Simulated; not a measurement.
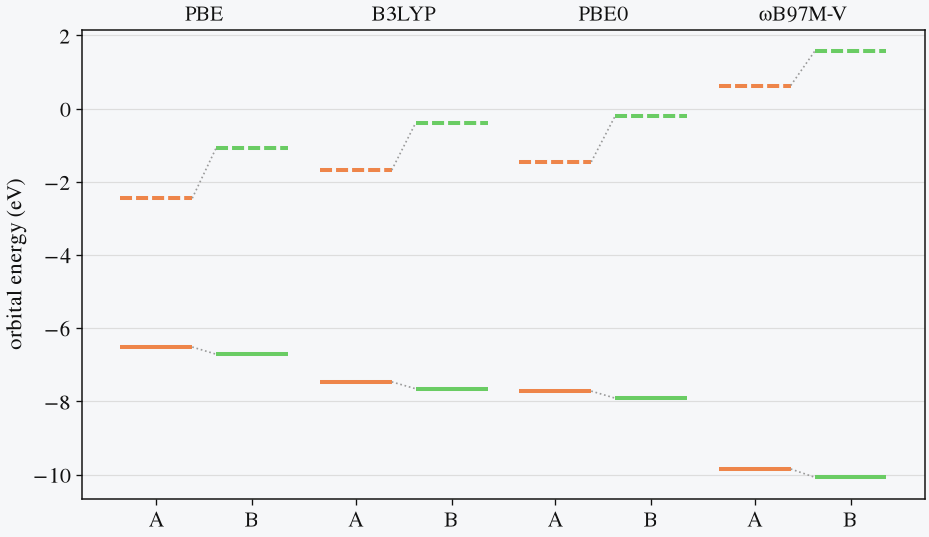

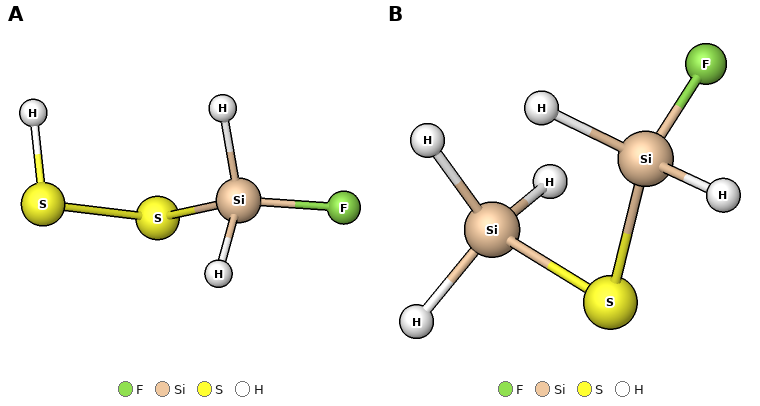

One change: A, SiH₃S₂F (SMILES F[SiH2]SS), becomes B, Si₂H₅SF (SMILES F[SiH2]S[SiH3]). SH on S is replaced by SiH₃. HOMO (solid) and LUMO (dashed) computed in def2-TZVPP at PBE0-D4/def2-TZVP geometries, both minima by their frequencies, gas phase. Empty levels above zero depend strongly on the basis.

> What does the change do to HOMO and LUMO?

PBE: the HOMO falls by 0.20 eV, the LUMO rises by 1.38 eV, and the separation goes from 4.06 to 5.64 eV. B3LYP: the HOMO falls by 0.19 eV, the LUMO rises by 1.29 eV, and the separation goes from 5.79 to 7.27 eV. PBE0: the HOMO falls by 0.19 eV, the LUMO rises by 1.26 eV, and the separation goes from 6.26 to 7.71 eV. ωB97M-V: the HOMO falls by 0.23 eV, the LUMO rises by 0.94 eV, and the separation goes from 10.48 to 11.64 eV.

> Do the functionals agree on the effect?

They agree on the direction for both levels; the HOMO shift lies between −0.23 and −0.19 eV and the LUMO shift between 0.94 and 1.38 eV, while the separations themselves differ by up to 6.4 eV between functionals.

Note: one conformer of each flexible molecule.
